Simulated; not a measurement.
**triplet SbH2Cl: levels of theory compared**

Wanted: a comparison of 6 runs (U-revPBE/STO-3G, UBHLYP/STO-3G, RPA@PBE/STO-3G, UMP2/STO-3G, UCCSDT(Q)/STO-3G, UCCSD/STO-3G) of triplet SbH2Cl. 

The calculation is run with an electronic-structure code.

44 further runs of the same task are left out: 1 that didn't finish, 43 set aside as unsound or not needed.

### 1 Starting point

SbH2Cl: 4 atoms, total charge 0, spin state triplet. As SMILES of the parent species, `[H][Sb]([H])[Cl]`. Geometry: a GFN2-xTB relaxation, a rough one for these elements and not checked as a minimum. That shape belongs to the parent species and isn't relaxed for this state.

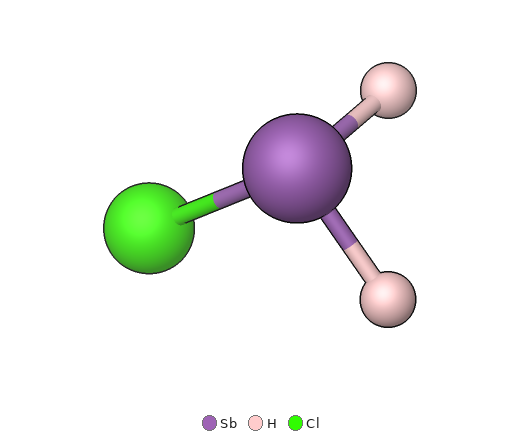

The structure, seen from a chosen angle (antimony purple, hydrogen pink, chlorine green).

### 2 The energy at U-revPBE/STO-3G (run 1)

molecule.yaml

```yaml
crystal:
  periodic: [false, false, false]
  atoms:
    - {symbol: Sb, position_ang: [0.057890, 0.113810, 0.814180]}
    - {symbol: H, position_ang: [1.451710, 0.120940, -0.163880]}
    - {symbol: H, position_ang: [-0.570030, 1.338380, -0.188270]}
    - {symbol: Cl, position_ang: [-0.939570, -1.573130, -0.462030]}
basis:
  gaussian: {orbitals: STO-3G}
magnetization: {spin_polarized: true, initial_magnetization: 2}
hamiltonian: {xc: {name: revPBE}}
accuracy: high
```

Launch:

```console
$ dft run molecule.yaml --threads 1 --pin off --max-ram 2610MiB --events-out events.jsonl --progress --plain --runs-dir runs
```

Log:

```text
Warning: RAYON_NUM_THREADS=1 ignored (pool sized by the plan → 1); use --threads N
Functional definition: revPBE
  name "revPBE"
  parameter kappa = 1.245
  parameter beta = 0.06672455060314922
  exchange = pbe_x(kappa = kappa, mu = beta*pi^2/3)
  correlation = pbe_c(beta = beta)
502 factors; integrals over basis functions are off by at most 4.2e-9 eV
mean field evaluation 1: about -182566.6862 eV, gradient 7.5e0 eV
mean field evaluation 2: about -182561.2258 eV, gradient 2.0e1 eV
mean field evaluation 4: about -182567.9039 eV, gradient 7.3e-1 eV
mean field evaluation 8: about -182567.8736 eV, gradient 5.4e-3 eV
mean field evaluation 16: about -182567.8736 eV, gradient 6.9e-7 eV
mean field -182567.87355843 eV, -6709.2456043231 hartree, gradient 1.2e-8 eV, S^2 2.001533; 0 other end points of the search recorded, 0 dependent functions left out
reference -182567.87356061 eV, -6709.2456044031 hartree; 36, 34 occupied and 2, 4 virtual orbitals, 502 factors
Total energy: -182567.87356061 eV, -6709.2456044031 hartree
```

Wall time 3.6 s (1 thread of Arm Neoverse V1, shared host); peak memory 0.14 GiB.

### 3 The energy at UBHLYP/STO-3G (run 2)

input.yaml

```yaml
basis:
  gaussian:
    orbitals: STO-3G
crystal:
  periodic: [false, false, false]
  atoms:
    - {symbol: Sb, position_ang: [0.057890, 0.113810, 0.814180]}
    - {symbol: H, position_ang: [1.451710, 0.120940, -0.163880]}
    - {symbol: H, position_ang: [-0.570030, 1.338380, -0.188270]}
    - {symbol: Cl, position_ang: [-0.939570, -1.573130, -0.462030]}
magnetization:
  spin_polarized: true
  initial_magnetization: 2
hamiltonian:
  xc: {name: BHLYP}
accuracy: high
```

Launch:

```console
$ dft run input.yaml --threads 1 --pin off --max-ram 2610MiB --events-out events.jsonl --progress --plain --runs-dir runs
```

Log:

```text
Warning: RAYON_NUM_THREADS=1 ignored (pool sized by the plan → 1); use --threads N
Functional definition: BHLYP
  name "BHLYP"
  parameter a = 0.5
  exchange = (1 - a)*b88_x + a*exact_x
  correlation = lyp_c
502 factors; integrals over basis functions are off by at most 4.2e-9 eV
mean field evaluation 1: about -182584.0890 eV, gradient 5.9e0 eV
mean field evaluation 2: about -182584.6155 eV, gradient 4.8e0 eV
mean field evaluation 4: about -182584.9558 eV, gradient 2.7e-1 eV
mean field evaluation 8: about -182585.0050 eV, gradient 1.2e-2 eV
mean field evaluation 16: about -182585.0050 eV, gradient 9.6e-7 eV
mean field -182585.00500712 eV, -6709.8751734504 hartree, gradient 8.9e-8 eV, S^2 2.001695; 2 other end points of the search recorded, 0 dependent functions left out
reference -182585.00502534 eV, -6709.8751741198 hartree; 36, 34 occupied and 2, 4 virtual orbitals, 502 factors
Total energy: -182585.00502534 eV, -6709.8751741198 hartree
```

It took 3.9 s on 1 thread of Arm Neoverse V1, shared host; peak memory 0.17 GiB.

### 4 The energy at RPA@PBE/STO-3G (run 3)

job.yaml

```yaml
crystal:
  periodic: [false, false, false]
  atoms:
    - {symbol: Sb, position_ang: [0.057890, 0.113810, 0.814180]}
    - {symbol: H, position_ang: [1.451710, 0.120940, -0.163880]}
    - {symbol: H, position_ang: [-0.570030, 1.338380, -0.188270]}
    - {symbol: Cl, position_ang: [-0.939570, -1.573130, -0.462030]}
basis:
  gaussian:
    orbitals: STO-3G
accuracy: high
magnetization:
  spin_polarized: true
  initial_magnetization: 2
total_charge: 0
correlation:
  method: rpa
  frozen_orbitals: {Cl: 5, H: 0, Sb: 18}
hamiltonian:
  xc: pbe
```

Launch:

```console
$ dft run job.yaml --threads 1 --pin off --max-ram 2610MiB --events-out events.jsonl --progress --plain --runs-dir runs
```

Log, shortened:

```text
Warning: RAYON_NUM_THREADS=1 ignored (pool sized by the plan → 1); use --threads N
Functional definition: PBE
  name "PBE"
[...]
502 factors; integrals over basis functions are off by at most 4.2e-9 eV
[...]
mean field -182557.21035189 eV, -6708.8537387104 hartree, gradient 8.5e-9 eV, S^2 2.001219; 0 other end points of the search recorded, 0 dependent functions left out
23 core orbitals not correlated: weight in the atoms' cores, before any rotation towards them, 1.000 or more for the frozen orbitals, at most 0.000 for the correlated occupied ones
reference -182505.08396646 eV, -6706.9381293784 hartree; 13, 11 occupied and 2, 4 virtual orbitals, 502 factors
Total energy: -182508.05763939 eV, -6707.0474098429 hartree
```

Wall time 4.2 s (1 thread of Arm Neoverse V1, shared host); peak memory 0.15 GiB.

Runs 4 to 5 aren't shown in full; the table further down has their settings and results.

### 5 The energy at UCCSD/STO-3G (run 6)

job.yaml

```yaml
crystal:
  periodic: [false, false, false]
  atoms:
    - symbol: Sb
      position_ang: [0.057890, 0.113810, 0.814180]
    - symbol: H
      position_ang: [1.451710, 0.120940, -0.163880]
    - symbol: H
      position_ang: [-0.570030, 1.338380, -0.188270]
    - symbol: Cl
      position_ang: [-0.939570, -1.573130, -0.462030]
basis:
  gaussian: {orbitals: STO-3G}
scf: {omitted_lower_state_checks: [cluster_reference, increment]}
correlation: {method: ccsd, frozen_orbitals: {Cl: 5, H: 0, Sb: 18}}
magnetization: {spin_polarized: true, initial_magnetization: 2}
accuracy: high
```

Launch:

```console
$ dft run job.yaml --threads 1 --pin off --max-ram 2610MiB --events-out events.jsonl --progress --plain --runs-dir runs
```

Log, shortened:

```text
Warning: RAYON_NUM_THREADS=1 ignored (pool sized by the plan → 1); use --threads N
Functional definition: HF
  name "HF"
[...]
502 factors; integrals over basis functions are off by at most 4.2e-9 eV
[...]
mean field -182505.63454090 eV, -6706.9583626157 hartree, gradient 1.8e-8 eV, S^2 2.013849; 0 other end points of the search recorded, 0 dependent functions left out
23 core orbitals not correlated: weight in the atoms' cores, before any rotation towards them, 1.000 or more for the frozen orbitals, at most 0.000 for the correlated occupied ones
reference -182505.63454090 eV, -6706.9583626157 hartree; 13, 11 occupied and 2, 4 virtual orbitals, 502 factors
second order -0.78053501 eV of doubles, -0.00000000 eV of singles
cycle   1  -1.05578501 eV  change   -2.8e-1 eV  update   5.8e-2
[...]
cycle  26  -1.26934697 eV  change    2.0e-9 eV  update   1.2e-9
Total energy: -182506.90388786 eV, -6707.0050102564 hartree
Checks for a lower state left out: cluster_reference, increment
```

Run time: 0.91 s. Hardware: 1 thread of Arm Neoverse V1, shared host; peak memory 0.1 GiB.

### 6 Overview of the runs

| run | level | frozen core orbitals | energy (Eh) | ⟨S²⟩ | wall time |
| --- | --- | --- | --- | --- | --- |
| 1 | U-revPBE/STO-3G | – | -6709.245604 | 2.002 | 3.6 s |
| 2 | UBHLYP/STO-3G | – | -6709.875174 | 2.002 | 3.9 s |
| 3 | RPA@PBE/STO-3G | 23 | -6707.047410 | 2.001 | 4.2 s |
| 4 | UMP2/STO-3G | 23 | -6706.987047 | 2.014 | 0.64 s |
| 5 | UCCSDT(Q)/STO-3G | 23 | -6707.006058 | 2.014 | 2.2 s |
| 6 | UCCSD/STO-3G | 23 | -6707.005010 | 2.014 | 0.91 s |

### 7 What came out

| quantity | value |
| --- | --- |
| run 6: total energy | -6707.00501 Eh |
| run 6: correlation energy (23 core orbitals frozen) | -46.6 mEh |
| run 6: ⟨S²⟩ of the reference determinant | 2.014 |
| run 6: T1 diagnostic | 0.015 |

In words: Totals of different functionals can't be ranked against each other. In runs 1, 2, 3, 4, 5, 6 the basis is minimal, so the values are rough. In runs 1, 2, 3, 4, 5, 6 relativity is left out where basis or elements ask for it. All runs together took 16 s, the longest 4.2 s.
